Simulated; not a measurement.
## Single-point calculation of Lu2CO2

System: Lu2CO2 (slab, 5 atoms in the cell).
Method: DFT, PBE, dispersion d3bj, plane waves, PAW, no spin polarisation.

Some settings of this run were made unusual or wrong on purpose. Figures and captions count atoms from 1; the log counts them from 0 in places.

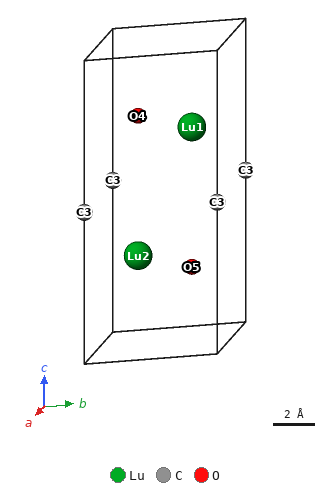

*The structure as given in the input (ball-and-stick view of the cell of the calculation, with the vacuum cut short, seen slightly off an axis; atoms are numbered from 1 in the order of the input). An atom can appear more than once, as a periodic image.*

Input file:
```yaml
crystal:
  lattice:
    - [6.88192602, 0.0, 0.0]
    - [-3.44096301, 5.95992276, 0.0]
    - [0.0, 0.0, 64.2506874]
  atoms:
    - { symbol: Lu, position: [0.3333333333, 0.6666666667, 0.5450986188] }
    - { symbol: Lu, position: [0.6666666667, 0.3333333333, 0.4549013812] }
    - { symbol: C, position: [0.0, 0.0, 0.5] }
    - { symbol: O, position: [0.6666666667, 0.3333333333, 0.5650208042] }
    - { symbol: O, position: [0.3333333333, 0.6666666667, 0.4349791958] }
  periodic: [true, true, false]
basis:
  ecutwfc: 420
kpoints:
  mp_grid: { grid: [12, 12, 1] }
hamiltonian:
  xc: pbe
  dispersion: d3bj
scf:
  occupations: { method: gaussian, width: 0.1 }
  max_iter: 80
output:
  forces: true
  eigenvalues: true
  stress: true
```

Run on 4 threads of Intel Xeon (Sapphire Rapids), 32 GiB of memory available, shared host.

Launched with:
```bash
dft run input.yaml --threads 4 --pin off --max-ram 10240MiB --backend cpu --events-out ev --progress --plain --runs-dir out
```

Output:
```
band count auto-derived: 43 (N_el = 66.0; filled up to band 33; 40 by the electrons, moments and atoms)
Engine: dft, x86_64-unknown-linux-gnu
Pseudopotentials: kind: paw
Pseudopotential: Lu, paw, valence charge 25, recommended cutoff 420 eV (normal), Lu.paw
Pseudopotential: C, paw, valence charge 4, recommended cutoff 420 eV (normal), C.paw
Pseudopotential: O, paw, valence charge 6, recommended cutoff 420 eV (normal), O.paw
Functional definition: PBE
  parameter kappa = 0.804
  parameter beta = 0.06672455060314922
  exchange = pbe_x(kappa = kappa, mu = beta*pi^2/3)
  correlation = pbe_c(beta = beta)
Crystal: 5 atoms, lattice volume = 2635.290 Å³
Basis set: ecut = 420 eV, 51647 PW (Γ), exchange–correlation on 96×96×864 points (8 copies of the dense FFT grid, shifted against one another)
Bands: 43, of which v1, the nominal top of the filled ones, is band 33 counted from 1 (32 counted from 0)
Symmetry: 12 space group operations
Space group: P-3m1 (ITA 164), of the structure as read, at distance tolerance 1.4e-4 Å
k-points: 19 of 144
Non-local potential: Lu, projectors of the file, l = 0: 3, l = 1: 2, l = 2: 2, l = 3: 3
Non-local potential: C, projectors of the file, l = 0: 2, l = 1: 2, l = 2: 1
Non-local potential: O, projectors of the file, l = 0: 2, l = 1: 2, l = 2: 1
PAW form: soft (Blöchl's): semilocal exchange-correlation on the pseudo side does not see the compensation charge
PAW one-centre angular grid: Lu, 590 points (default); XC on 64 Gauss nodes
PAW one-centre angular grid: C, 110 points (default); XC on 64 Gauss nodes
PAW one-centre angular grid: O, 110 points (default); XC on 64 Gauss nodes
Initial density: superposition of atomic densities (neutral atoms: chi_scale 0, normalization atom), corrected by the library's trained network
Initial wavefunctions: pseudopotential atomic-orbital guess
Functional: x = pbe(κ = 0.804, μ = 0.2195149727645171), c = pbe(β = 0.06672455060314922)
SCF iter   1: F=—  HF=-30828.252251 eV  |F-HF|=—  |Δ(HF+E_count)|=         —  Δρ=3.56e-2  dr2=1.11e2  ethr=1.77e-3  ⟨swp⟩=8.2  Hψ=3188  notcnv=0
preconditioner: auto → LDOS  [metal: Δε(μ)=0.002 eV  Ē_g=6.147 eV  σ=0.100 eV  W_gap=0.01  n_scr=156 (ndim 8)  ℏωp=4.9 eV  f_vac=0.849  D(μ)=37.84/eV (n_scr^D=182)  β→1.0]
SCF iter   2: F=—  HF=-30845.407132 eV  |F-HF|=—  |Δ(HF+E_count)|=    1.72e1  Δρ=3.00e-2  dr2=8.33e1  ethr=1.77e-3  ⟨swp⟩=5.9  Hψ=2402  notcnv=0  defer=3
preconditioner: auto → Resta (q_TF=auto, 1.476 Å⁻¹)  ε∞=1.6  [insulator: Δε(μ)=0.991 eV  Ē_g=6.454 eV  σ=0.100 eV  W_gap=1.00  n_scr=156 (ndim 8)  ℏωp=4.9 eV  f_vac=0.840  D(μ)=0.00/eV (n_scr^D=0)  ε∞_Penn≈1.6  vacuum switching on, ρ_ref=3.0e-3 e/Å³  β→0.5]
SCF iter   3: F=—  HF=-30835.449536 eV  |F-HF|=—  |Δ(HF+E_count)|=    9.96e0  Δρ=2.89e-2  dr2=6.81e1  ethr=1.77e-3  ⟨swp⟩=4.5  Hψ=1734  notcnv=0
SCF iter   4: F=—  HF=-30831.597457 eV  |F-HF|=—  |Δ(HF+E_count)|=    3.85e0  Δρ=2.54e-2  dr2=5.65e1  ethr=1.77e-3  ⟨swp⟩=2.1  Hψ=1300  notcnv=0
SCF iter   5: F=—  HF=-30826.338942 eV  |F-HF|=—  |Δ(HF+E_count)|=    5.26e0  Δρ=1.91e-2  dr2=3.16e1  ethr=1.77e-3  ⟨swp⟩=2.6  Hψ=1552  notcnv=0  defer=74
SCF iter   6: F=—  HF=-30826.514572 eV  |F-HF|=—  |Δ(HF+E_count)|=   1.76e-1  Δρ=2.64e-2  dr2=6.07e1  ethr=1.77e-3  ⟨swp⟩=3.4  Hψ=1340  notcnv=0
SCF iter   7: F=—  HF=-30828.253268 eV  |F-HF|=—  |Δ(HF+E_count)|=    1.74e0  Δρ=2.34e-2  dr2=4.82e1  ethr=1.77e-3  ⟨swp⟩=3.3  Hψ=1447  notcnv=0
SCF iter   8: F=—  HF=-30827.214122 eV  |F-HF|=—  |Δ(HF+E_count)|=    1.04e0  Δρ=2.23e-2  dr2=4.35e1  ethr=1.77e-3  ⟨swp⟩=1.4  Hψ=984  notcnv=0  defer=10
SCF iter   9: F=—  HF=-30826.318630 eV  |F-HF|=—  |Δ(HF+E_count)|=   8.95e-1  Δρ=1.60e-2  dr2=2.19e1  ethr=1.77e-3  ⟨swp⟩=2.0  Hψ=866  notcnv=0  defer=13
SCF iter  10: F=—  HF=-30826.322364 eV  |F-HF|=—  |Δ(HF+E_count)|=   3.73e-3  Δρ=2.06e-2  dr2=3.46e1  ethr=1.77e-3  ⟨swp⟩=1.5  Hψ=983  notcnv=0
SCF iter  11: F=—  HF=-30826.182612 eV  |F-HF|=—  |Δ(HF+E_count)|=   1.40e-1  Δρ=7.83e-3  dr2=5.32e0  ethr=1.77e-3  ⟨swp⟩=1.0  Hψ=817  notcnv=0
SCF iter  12: F=—  HF=-30826.231789 eV  |F-HF|=—  |Δ(HF+E_count)|=   4.92e-2  Δρ=1.17e-2  dr2=1.15e1  ethr=1.77e-3  ⟨swp⟩=1.3  Hψ=822  notcnv=0
SCF iter  13: F=—  HF=-30826.200475 eV  |F-HF|=—  |Δ(HF+E_count)|=   3.13e-2  Δρ=9.24e-3  dr2=7.22e0  ethr=1.77e-3  ⟨swp⟩=1.0  Hψ=913  notcnv=0
SCF iter  14: F=—  HF=-30826.160486 eV  |F-HF|=—  |Δ(HF+E_count)|=   4.00e-2  Δρ=2.73e-3  dr2=5.86e-1  ethr=1.77e-3  ⟨swp⟩=1.0  Hψ=817  notcnv=0
SCF iter  15: F=—  HF=-30826.157640 eV  |F-HF|=—  |Δ(HF+E_count)|=   2.85e-3  Δρ=3.02e-4  dr2=7.54e-3  ethr=8.87e-4  ⟨swp⟩=1.0  Hψ=817  notcnv=0
SCF iter  16: F=—  HF=-30826.160128 eV  |F-HF|=—  |Δ(HF+E_count)|=   2.49e-3  Δρ=2.58e-3  dr2=5.29e-1  ethr=1.14e-5  ⟨swp⟩=2.0  Hψ=999  notcnv=0
SCF iter  17: F=—  HF=-30826.158092 eV  |F-HF|=—  |Δ(HF+E_count)|=   2.04e-3  Δρ=1.18e-3  dr2=1.09e-1  ethr=1.14e-5  ⟨swp⟩=2.0  Hψ=877  notcnv=0
SCF iter  18: F=—  HF=-30826.157553 eV  |F-HF|=—  |Δ(HF+E_count)|=   5.38e-4  Δρ=4.16e-5  dr2=1.31e-4  ethr=1.14e-5  ⟨swp⟩=1.1  Hψ=819  notcnv=0
SCF iter  19: F=—  HF=-30826.157587 eV  |F-HF|=—  |Δ(HF+E_count)|=   3.35e-5  Δρ=1.82e-5  dr2=2.27e-5  ethr=1.99e-7  ⟨swp⟩=1.9  Hψ=972  notcnv=0
SCF iter  20: F=—  HF=-30826.157655 eV  |F-HF|=—  |Δ(HF+E_count)|=   6.79e-5  Δρ=3.06e-5  dr2=7.87e-5  ethr=3.44e-8  ⟨swp⟩=2.0  Hψ=1080  notcnv=0
SCF iter  21: F=—  HF=-30826.157660 eV  |F-HF|=—  |Δ(HF+E_count)|=   5.19e-6  Δρ=1.38e-5  dr2=1.38e-5  ethr=3.44e-8  ⟨swp⟩=1.0  Hψ=817  notcnv=0
SCF iter  22: F=—  HF=-30826.157660 eV  |F-HF|=—  |Δ(HF+E_count)|=   4.42e-7  Δρ=4.54e-6  dr2=1.84e-6  ethr=2.09e-8  ⟨swp⟩=1.1  Hψ=818  notcnv=0
SCF iter  23: F=—  HF=-30826.157660 eV  |F-HF|=—  |Δ(HF+E_count)|=   4.46e-8  Δρ=1.32e-6  dr2=1.52e-7  ethr=2.79e-9  ⟨swp⟩=1.6  Hψ=911  notcnv=0
SCF iter  24: F=—  HF=-30826.157660 eV  |F-HF|=—  |Δ(HF+E_count)|=   4.29e-8  Δρ=2.95e-6  dr2=7.95e-7  ethr=1.52e-10  ⟨swp⟩=8.3  Hψ=3296  notcnv=0
SCF iter  25: F=-30826.157660 eV  HF=-30826.157660 eV  |F-HF|=3.02e-10  |Δ(HF+E_count)|=   7.20e-9  Δρ=1.56e-7  dr2=2.33e-9  ethr=1.52e-10  ⟨swp⟩=2.3  Hψ=2318  notcnv=0
SCF 1 converged in 25 iterations: F = -30826.157660 eV  dr2 = 2.33e-9
  greatest PAW one-centre occupation: 0.998 electrons in one spin orbital (limit 2), on the Lu atom at site 1 (counted from 0), in its partial waves of l = 0
```

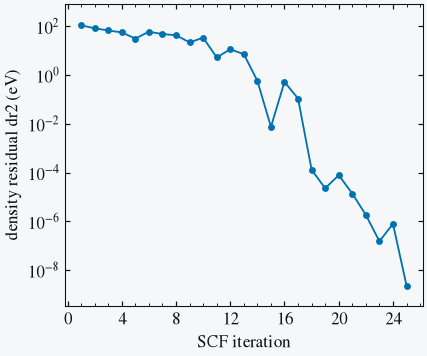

*Convergence of the self-consistent field: density residual dr2 against the SCF iteration.*

The residual falls unevenly and jumps up by a factor of two or more 4 times on the way down.

```
SCF converged after 25 iterations
Free energy (F): -30826.157660 eV
Harris-Foulkes:  -30826.157660 eV  (|F-HF|=3.02e-10)
Internal energy: -30825.940542 eV  (E = F + TS)
E sigma→0 (E₀):  -30826.049101 eV
Entropy (-TS):   -0.217119 eV (-43.424 meV/atom)
Fermi energy:    -5.636193 eV
--- Per-component energies (eV) ---
  E_band       = -1283.707686
  E_kinetic    = 1203.580927
  E_local      = -141321.077736  (includes V_loc(G=0)·N_el)
  E_nonlocal   = 1288.774493
  E_hartree    = 68815.548755
  E_xc         = -601.374663
  E_vxc        = -722.576997  (∫ρ·V_xc dr)
  E_paw        = -15158.444643  (= ΣΔE_a)
  E_vpaw       = 636.489401  (= ΣTr[D̂ρ^β])
  E_aug_tail   = 0.004575  (compensation charges beyond the density's cutoff)
  E_ewald      = 54947.345908
  E_disp       = -0.298158  (pairwise vdW)
  E_smearing   = -0.217119  (= −TS)
  E_closure    = -0.000000  (closes the sum)
  Σ components = -30826.157660   (vs F -30826.157660, Δ=0.00e0)
--- Forces (eV/Å), atoms counted from 1 ---
  atom   1  Lu     0.00000000    -0.00000000     0.27431000
  atom   2  Lu    -0.00000000     0.00000000    -0.27431000
  atom   3  C      0.00000000     0.00000000     0.00000000
  atom   4  O     -0.00000000    -0.00000000    -0.59604511
  atom   5  O      0.00000000     0.00000000     0.59604511
  max |Σ_I F_I| component: 2.31e-18 eV/Å
--- 2D stress c σ (N/m, compression-positive) ---
       -3.318815       0.000000       0.000000
        0.000000      -3.318815       0.000000
        0.000000       0.000000       0.000000
  P = ½ c Tr σ = -3.3188 N/m
--- Band table (eV; the first three rows and the last of 19) ---
  k-point 0: bands = ["-65.2385", "-65.2385", "-35.7519", "-35.7519", "-35.7387", "-35.7387", "-35.7387", "-35.7387", "-20.3279", "-20.3279", "-13.9122", "-13.8781", "-13.8780", "-13.8755", "-13.8755", "-13.8754", "-13.8754", "-13.8681", "-13.8681", "-13.8681", "-13.8681", "-13.8564", "-13.8564", "-13.8559", "-13.8557", "-6.8967", "-6.8594", "-5.8337", "-5.8337", "-5.8237", "-5.8237", "-5.6746", "-5.6715", "-5.6001", "-5.6001", "-5.4827", "-4.7363", "-4.7171", "-4.7171", "-4.7057", "-4.6711", "-4.6711", "-4.5802"]
  k-point 1: bands = ["-65.2385", "-65.2385", "-35.7519", "-35.7519", "-35.7387", "-35.7387", "-35.7387", "-35.7387", "-20.3279", "-20.3279", "-13.9120", "-13.8781", "-13.8780", "-13.8755", "-13.8755", "-13.8754", "-13.8754", "-13.8681", "-13.8681", "-13.8681", "-13.8681", "-13.8564", "-13.8564", "-13.8559", "-13.8557", "-6.8967", "-6.8551", "-5.8323", "-5.8298", "-5.8229", "-5.8169", "-5.6734", "-5.6722", "-5.6034", "-5.5912", "-5.4923", "-4.7360", "-4.7139", "-4.7138", "-4.7056", "-4.6724", "-4.6712", "-4.5801"]
  k-point 2: bands = ["-65.2385", "-65.2385", "-35.7519", "-35.7519", "-35.7387", "-35.7387", "-35.7387", "-35.7387", "-20.3278", "-20.3278", "-13.9116", "-13.8781", "-13.8780", "-13.8755", "-13.8755", "-13.8754", "-13.8754", "-13.8681", "-13.8681", "-13.8681", "-13.8680", "-13.8564", "-13.8564", "-13.8559", "-13.8557", "-6.8963", "-6.8433", "-5.8284", "-5.8205", "-5.8200", "-5.7983", "-5.6768", "-5.6661", "-5.6121", "-5.5691", "-5.5150", "-4.7355", "-4.7060", "-4.7052", "-4.7049", "-4.6746", "-4.6713", "-4.5825"]
  k-point 18: bands = ["-65.2385", "-65.2385", "-35.7519", "-35.7519", "-35.7387", "-35.7387", "-35.7387", "-35.7387", "-20.3277", "-20.3277", "-13.9096", "-13.8781", "-13.8781", "-13.8755", "-13.8755", "-13.8754", "-13.8754", "-13.8681", "-13.8681", "-13.8681", "-13.8678", "-13.8565", "-13.8565", "-13.8558", "-13.8558", "-6.8357", "-6.8357", "-5.8341", "-5.8249", "-5.7543", "-5.7543", "-5.6796", "-5.6796", "-5.6597", "-5.4785", "-5.4785", "-4.7255", "-4.6928", "-4.6928", "-4.6691", "-4.6662", "-4.6662", "-4.6662"]
```

Outcome:

```csv
quantity,value
outcome,converged
electrons treated,66
free energy,−30826.1577 eV
Fermi energy,−5.636 eV
gap on the k-point mesh,none (metallic)
largest force (length of the vector),0.596 eV/Å
wall time,45 s (CPU time 2.9 min)
peak memory,4.3 GiB
```

What went wrong:

A setting was made wrong on purpose: a lattice typed in bohr (`crystal.lattice`). Numbers in bohr are read as ångström, so the cell is 1.89 times too large and the atoms hardly bond. The run converged all the same; its numbers are those of the faulty input and shouldn't be used.
